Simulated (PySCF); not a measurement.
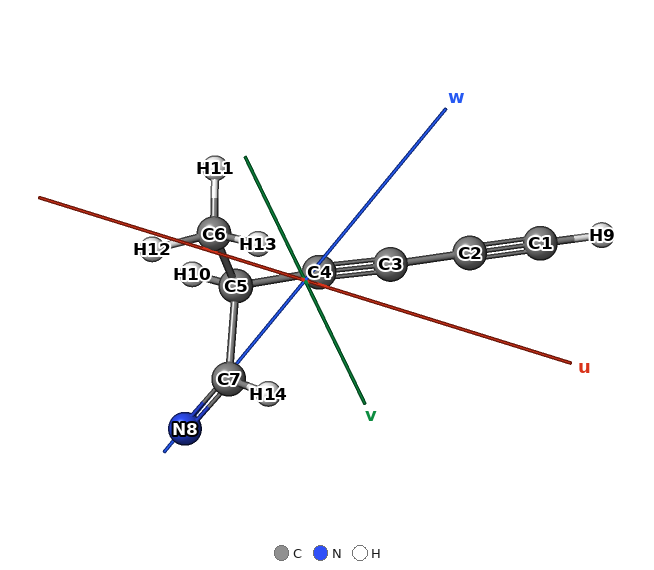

The lines u, v and w are the principal axes of the g tensor. State: neutral, doublet. Computed geometry: GFN2-xTB optimisation. No frequency run is at hand to confirm it as a minimum. Method: UKS B3LYP, pcH-1 on C H N, non-relativistic, mean-field spin-orbit, GIAO (PySCF 2.14.0).

### Along which axis does g lie farthest from the free-electron value?

Along u: the shift is 2402 ppm.

Give the principal values and shifts.

| axis | g | shift (ppm) |
| --- | --- | --- |
| u | 2.00472 | 2402 |
| v | 2.00227 | −47 |
| w | 2.00159 | −731 |

Timing: the PySCF run behind this (14 atoms in its input) took 66 s on one thread of Arm Neoverse V1, with a peak memory of 0.94 GiB. The host was shared with other jobs.
